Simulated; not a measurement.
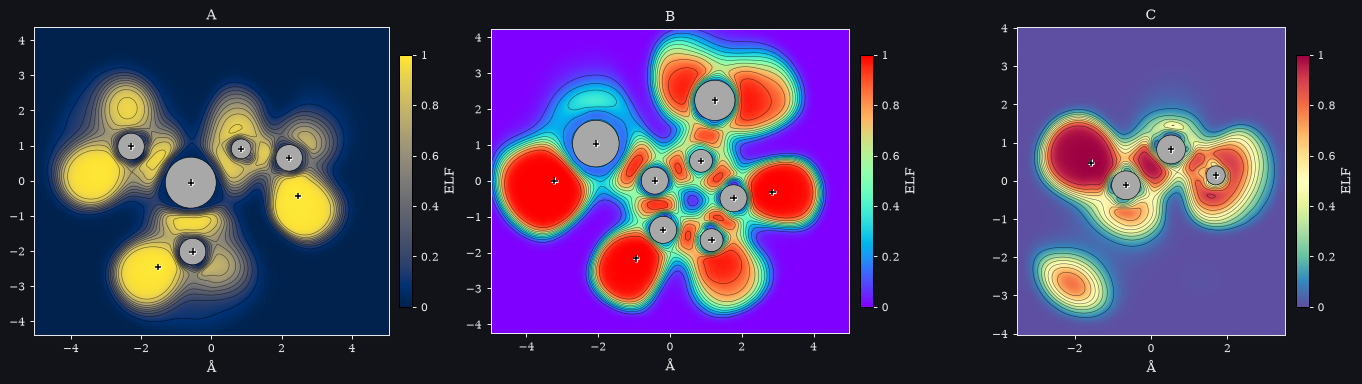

The ELF of 3 systems, each on a plane through atoms (crosses mark nuclei in the plane; grey discs cover the cores).

Theory: isolated molecule in a Gaussian basis; Kohn-Sham density functional theory, functional PBE0.

System 1: C₃H₆GeN₂S (SMILES Sn1cnc[c]1[GeH3]), the plane of atoms C1, N6 and C2. Geometry: PBE-D3(BJ)/def2-SVP.

```xyz
13

C    -1.6424   -1.2160   -2.8091
C    -0.0428   -2.1942   -1.7588
C     0.1391   -0.8421   -1.4909
Ge    1.4706    0.0989   -0.4358
N    -0.9147   -0.2251   -2.1776
N    -1.1380   -2.4095   -2.5699
S    -1.2061    1.4752   -2.2784
H    -1.9704    1.5817   -1.1463
H    -2.5220   -0.9758   -3.4215
H     0.5747   -3.0283   -1.4000
H     2.3924   -0.9910    0.1626
H     2.2986    1.0700   -1.3138
H     0.7982    0.9011    0.7090
```

System 2: C₃H₆F₄Si, the plane of atoms C2, C3 and F5. Geometry: B3LYP-D3(BJ)/def2-SVP.

| atom | x (Å) | y (Å) | z (Å) |
| --- | --- | --- | --- |
| C | 0.5975 | 0.2238 | -1.7333 |
| C | -0.3676 | 1.9112 | 0.7237 |
| C | -1.4567 | 0.8925 | 0.9345 |
| F | -0.5350 | 2.8319 | -1.9643 |
| F | -0.9660 | -0.3652 | 0.9080 |
| F | -2.4013 | 0.9658 | -0.0259 |
| F | -2.0807 | 1.0447 | 2.1149 |
| Si | 0.4211 | 1.9246 | -0.9997 |
| H | -0.3876 | -0.2556 | -1.8388 |
| H | 1.2170 | -0.4146 | -1.0830 |
| H | 1.0718 | 0.2737 | -2.7259 |
| H | 1.7203 | 2.6392 | -0.8860 |
| H | 0.4102 | 1.7371 | 1.4843 |
| H | -0.7901 | 2.9107 | 0.9144 |

System 3: C₅H₁₁AlO, the plane of atoms C3, Al6 and C4. Geometry: PBE-D3(BJ)/def2-SVP.

```yaml
atoms:
  - { symbol: C, position_ang: [-1.6237, -2.2179, -1.9460] }
  - { symbol: C, position_ang: [-0.9607, -1.3737, -2.7906] }
  - { symbol: C, position_ang: [0.5125, -1.2360, -2.9169] }
  - { symbol: C, position_ang: [0.7625, -1.3158, 0.5395] }
  - { symbol: C, position_ang: [-0.4672, 2.2345, -0.2059] }
  - { symbol: Al, position_ang: [0.3704, -0.3701, -1.1345] }
  - { symbol: O, position_ang: [-0.0748, 1.2984, -1.1688] }
  - { symbol: H, position_ang: [-1.1018, -3.0201, -1.3972] }
  - { symbol: H, position_ang: [-2.7157, -2.1598, -1.8291] }
  - { symbol: H, position_ang: [-1.5638, -0.6041, -3.3085] }
  - { symbol: H, position_ang: [1.0698, -2.1891, -2.8301] }
  - { symbol: H, position_ang: [0.8468, -0.6353, -3.7789] }
  - { symbol: H, position_ang: [1.7302, -0.9687, 0.9604] }
  - { symbol: H, position_ang: [-0.0124, -1.1314, 1.3119] }
  - { symbol: H, position_ang: [0.8403, -2.4122, 0.3922] }
  - { symbol: H, position_ang: [-1.5384, 2.5174, -0.3342] }
  - { symbol: H, position_ang: [-0.3464, 1.8715, 0.8439] }
  - { symbol: H, position_ang: [0.1297, 3.1711, -0.2998] }
```

### Which map belongs to which system?

Panel A is system 3, C₅H₁₁AlO: the plane holds C, Al, O and H. C–O (1.40 Å): the ELF peaks at about 0.90 between the atoms, as expected for a shared but strongly polarised pair. Panel B is system 1, C₃H₆GeN₂S: the plane holds C, Ge, N, S and H. C–N (1.32 Å): the ELF peaks at about 0.90 between the atoms, as expected for a covalent bond. Panel C is system 2, C₃H₆F₄Si: the plane holds C, F and H. C–F (1.35 Å): the ELF peaks at about 0.85 between the atoms, as expected for a shared but strongly polarised pair.

Timing: 3 timed runs behind this (inputs of 13 to 18 atoms) took 7.8 to 27 s of wall time each, on 2 threads of Intel Xeon 6975P-C (Granite Rapids) or Intel Xeon at 2.5 GHz (Skylake/Cascade Lake). Launch command: `dft run input.yaml --threads 2 --pin off --max-ram 5220MiB --events-out events.jsonl --progress --plain --runs-dir runs`. The hosts were shared, so the times are rough. The program was a development build.
